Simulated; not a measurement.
**AlH3O (triplet): inputs that go wrong at distance Al1–H4 along a hydrogen transfer = 1.475 Å**

2 inputs are run for AlH3O (triplet) as typed; the log has to tell whether the result can be used and what must change.

Program: an electronic-structure code, Gaussian basis. Level of theory: the settings change from run to run. These are calculated values, not measurements.

13 further runs of the same task are left out: 9 for a known fault of the program, 4 that didn't finish.

### Step 1. What is computed

The geometry derives from fragments relaxed apart (PBE0/def2-TZVP) and kept rigid, so it is no stationary point. A hydrogen atom is moved between rigid fragments.

5 atoms, charge 0, spin multiplicity 3.

Atoms are counted from 1 here; the program's logs count them from 0.

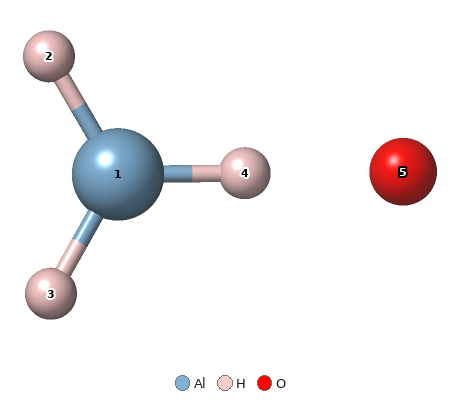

The geometry (aluminium light blue, hydrogen pink, oxygen red); atoms are numbered from 1 in the order of the file.

### Step 2. Try 1

Contents of in.yaml:

```yaml
crystal:
  periodic: [false, false, false]
  atoms:
    - {symbol: Al, position_ang: [-1.152539, 0.000000, 0.000000]}
    - {symbol: H, position_ang: [-1.945463, 1.373384, 0.000000]}
    - {symbol: H, position_ang: [-1.945463, -1.373384, 0.000000]}
    - {symbol: H, position_ang: [0.322461, 0.000000, 0.000000]}
    - {symbol: O, position_ang: [2.168461, 0.000000, 0.000000]}
basis:
  gaussian: {orbitals: cc-pVDZ}
magnetization: {spin_polarized: true, initial_magnetization: 3}
hamiltonian: {pseudopotentials: {relativity: scalar}}
correlation: {method: bccd_t, electrons: valence}
scf: {lower_state_search: off}
output: {forces: true}
```

On the command line:

```
$ dft run in.yaml --threads 1 --pin off --events-out ev --progress --plain --max-ram 2393MiB
```

Standard output:

```text
Error: a molecule whose nuclei and cores have a total charge of 24 cannot have a net charge of 0 together with 3 unpaired electrons
```

Wall time 0.03 s (1 thread of Arm Neoverse V1, shared host).

What is wrong: The run was refused. The number of unpaired electrons doesn't fit the electron count. Cure: make charge and initial_magnetization agree.

### Step 3. Try 2

Contents of in.yaml:

```yaml
crystal:
  periodic: [false, false, false]
  atoms:
    - {symbol: Al, position_ang: [-1.152539, 0.000000, 0.000000]}
    - {symbol: H, position_ang: [-1.945463, 1.373384, 0.000000]}
    - {symbol: H, position_ang: [-1.945463, -1.373384, 0.000000]}
    - {symbol: H, position_ang: [0.322461, 0.000000, 0.000000]}
    - {symbol: O, position_ang: [2.168461, 0.000000, 0.000000]}
basis:
  gaussian: {orbitals: cc-pVDZ}
magnetization: {spin_polarized: false, initial_magnetization: 2}
correlation: {method: fic_mrcisd_q, electrons: valence, active_space: {window: {electrons: 4, orbitals: 4}, states: [{multiplicity: 3, weights: [1, 1]}], root: 2}}
accuracy: high
scf: {omitted_lower_state_checks: [cluster_reference]}
```

Same command.

Standard output:

```text
Error: the active space averages no state 2, counted from zero
```

Wall time 0.03 s (1 thread of Arm Neoverse V1, shared host).

What is wrong: The run was refused. The root asked for lies beyond the states averaged. Cure: average more states or name a lower root.

### Step 4. Summary

| try | level | ended | cause | time |
| --- | --- | --- | --- | --- |
| 1 | BCCD(T) on UHF/cc-pVDZ | refused | the number of unpaired electrons doesn't fit the electron count | 0.03 s |
| 2 | MRCISD+Q(4,4)/cc-pVDZ | refused | the root asked for lies beyond the states averaged | 0.03 s |

2 refused.
